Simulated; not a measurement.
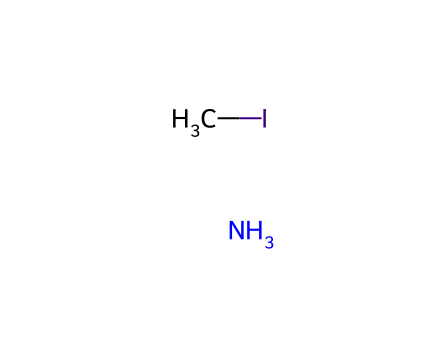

Structural formula above. The geometry was computed by an optimisation with PBE-D4/def2-SVP. No frequency run is at hand to confirm it as a minimum.

Describe the 3D structure.

The species is CH₆IN. SMILES: `CI.N`. Judged by distances it falls into 2 fragments: NH3, CH3I. It has no ring. Among its groups: C–I bond. Coordination: 1 N trigonal pyramidal; 1 C tetrahedral.

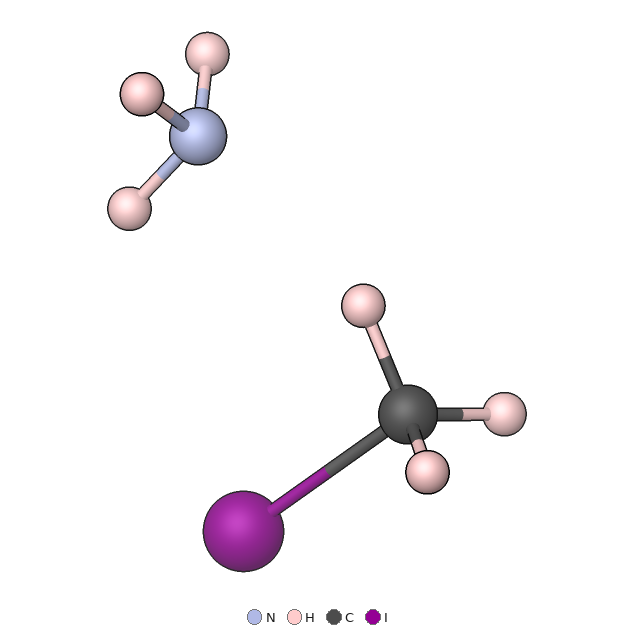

The calculation behind this (9 atoms in its input) needed 15 s (wall time) on 4 threads of Intel Xeon Platinum 8488C. The host was shared, so the time is rough. The program was a development build.
